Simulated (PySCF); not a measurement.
NMR shielding calculation, with input and output: CH$_{12}$N$_{2}$OSi$_{3}$

The run: NMR shielding calculation of CH$_{12}$N$_{2}$OSi$_{3}$, SMILES CN[SiH2][SiH2]O[SiH2]N. Method and program: GIAO PBE0/pcSseg-1 NMR shielding, non-relativistic, IEF-PCM cyclohexane (PySCF 2.14.0).

The geometry comes from this level: GFN2-xTB. It belongs to a series of runs on one base structure; here: solvent cyclohexane; PBE0/pcSseg-1; guess vsap. Figures and captions count atoms from 1; the log counts them from 0 in places.

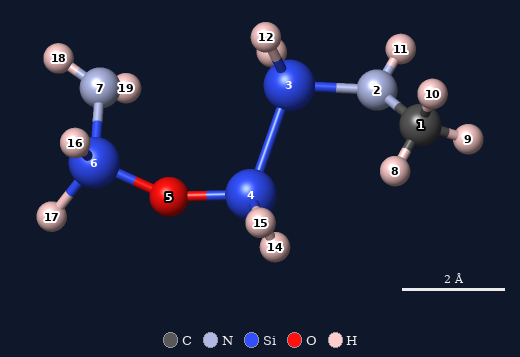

Figure 1. The input geometry (ball-and-stick view, seen at a tilt; atoms are numbered from 1 in the order of the input). Bond lengths as drawn: C–H 1.09 to 1.10 Å, C–N 1.44 Å, H–N 1.01 Å, H–Si 1.46 to 1.49 Å, N–Si 1.72 to 1.73 Å, O–Si 1.62 to 1.63 Å and Si–Si 2.30 Å.

The input:
```
{"job": {"kind": "nmr", "xc": "PBE0", "basis": "pcSseg-1", "solvent": "cyclohexane", "pop": false, "scf": {"guess": "vsap"}}, "charge": 0, "multiplicity": 1}
C     -3.378529     0.131844    -0.051829
N     -2.423965    -0.916806     0.213042
Si    -0.786504    -0.641455     0.688522
Si     0.100062     0.853301    -0.811668
O      1.717995     0.870066    -0.656960
Si     3.081990     0.691847     0.189388
N      3.006143    -0.853121     0.947235
H     -2.869854     0.957417    -0.546494
H     -4.167030    -0.236064    -0.712576
H     -3.849372     0.515746     0.861343
H     -2.881177    -1.727294     0.602719
H     -0.643603    -0.215945     2.104472
H     -0.254582    -2.015653     0.661698
H     -0.064830     0.558206    -2.243072
H     -0.301882     2.260417    -0.624925
H      3.136604     1.666624     1.274823
H      4.119487     0.884461    -0.826537
H      3.761610    -1.134273     1.549036
H      2.687634    -1.640067     0.404651
```

The first line tells a small driver script what to run in PySCF; the rest is the geometry in Å.

Run on 1 CPU thread, shared host.

Run as:
```bash
OMP_NUM_THREADS=1 python <driver script> task.json out
```

The program's output:
```
final grid: 144648 points
cycle   1  E = -1093.1957279473  dE =  2.836e+00  |g| = 4.185e+00  |ddm| = 1.718e+01
cycle   2  E = -1086.5260199951  dE =  6.670e+00  |g| = 7.111e+00  |ddm| = 1.747e+01
cycle   3  E = -1097.5734786859  dE = -1.105e+01  |g| = 1.337e+00  |ddm| = 4.481e+00
cycle   4  E = -1097.7554936902  dE = -1.820e-01  |g| = 9.442e-01  |ddm| = 1.733e+00
cycle   5  E = -1097.9465295004  dE = -1.910e-01  |g| = 1.669e-01  |ddm| = 7.962e-01
cycle   6  E = -1097.9507909798  dE = -4.261e-03  |g| = 9.222e-02  |ddm| = 1.668e-01
cycle   7  E = -1097.9524738281  dE = -1.683e-03  |g| = 1.868e-02  |ddm| = 8.485e-02
cycle   8  E = -1097.9525541783  dE = -8.035e-05  |g| = 6.209e-03  |ddm| = 2.580e-02
cycle   9  E = -1097.9525612962  dE = -7.118e-06  |g| = 1.988e-03  |ddm| = 6.067e-03
cycle  10  E = -1097.9525620630  dE = -7.669e-07  |g| = 4.350e-04  |ddm| = 1.943e-03
cycle  11  E = -1097.9525621007  dE = -3.769e-08  |g| = 5.875e-05  |ddm| = 3.946e-04
cycle  12  E = -1097.9525621017  dE = -9.588e-10  |g| = 1.317e-05  |ddm| = 9.392e-05
converged SCF energy = -1097.9525621017

GIAO shielding tensors (ppm)
atom      isotropic    diamagn.    paramagn.     s11        s22        s33       span
  0 C      150.996     243.343     -92.347    130.047    138.568    184.373     54.326
  1 N      259.713     322.924     -63.211    220.211    248.264    310.665     90.454
  2 Si     404.107     882.830    -478.723    353.598    373.975    484.748    131.150
  3 Si     380.878     880.908    -500.030    328.490    352.170    461.974    133.484
  4 O      323.601     400.095     -76.495    249.276    335.703    385.822    136.546
  5 Si     383.429     880.596    -497.167    365.148    372.775    412.366     47.218
  6 N      244.831     319.018     -74.187    204.492    252.702    277.298     72.806
  7 H       29.834      29.903      -0.069     25.208     29.732     34.562      9.354
  8 H       28.730      26.979       1.752     23.864     26.528     35.799     11.935
  9 H       28.790      27.567       1.223     24.045     26.515     35.810     11.765
 10 H       32.144      31.923       0.221     21.730     31.188     43.513     21.784
 11 H       26.498      32.020      -5.522     22.279     25.940     31.275      8.996
 12 H       26.742      33.037      -6.295     22.878     26.507     30.841      7.964
 13 H       25.983      30.492      -4.509     22.158     25.622     30.169      8.011
 14 H       25.812      30.273      -4.460     21.860     25.596     29.981      8.121
 15 H       26.840      29.563      -2.723     23.862     24.420     32.237      8.376
 16 H       26.484      27.901      -1.418     22.681     24.542     32.229      9.548
 17 H       31.405      28.549       2.857     24.445     26.087     43.684     19.239
 18 H       31.119      33.832      -2.712     24.464     28.555     40.338     15.874
```

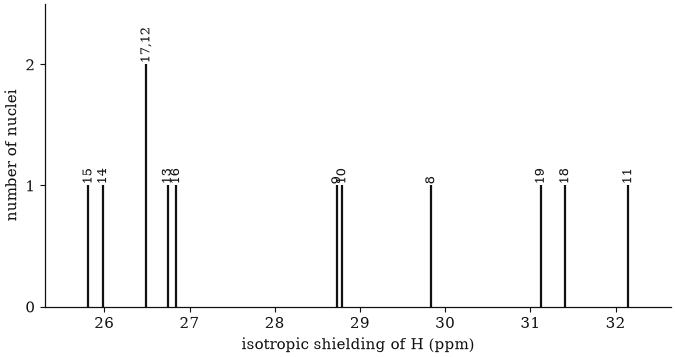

Figure 2. Isotropic shieldings of the hydrogen nuclei in this fixed geometry, labelled by atom number; shielding grows to the right, so chemical shift grows to the left. The least shielded is H15 (25.8 ppm), the most shielded H11 (32.1 ppm).

Summary:

- outcome: converged
- total energy: −1097.952562 hartree
- HOMO: −6.53 eV
- LUMO: −0.48 eV
- dipole moment: 1.68 D
- isotropic shielding, C: 151.0 ppm
- isotropic shielding, N: 244.8 to 259.7 ppm
- isotropic shielding, Si: 380.9 to 404.1 ppm
- isotropic shielding, O: 323.6 ppm
- isotropic shielding, H: 25.8 to 32.1 ppm
- wall time: 33 s
- peak memory: 1 GiB

Notes:

Settings chosen away from the usual ones: solvent cyclohexane; PBE0/pcSseg-1; guess vsap.

Hardware: one thread of Intel Xeon 6975P-C. The machine was shared with other jobs.
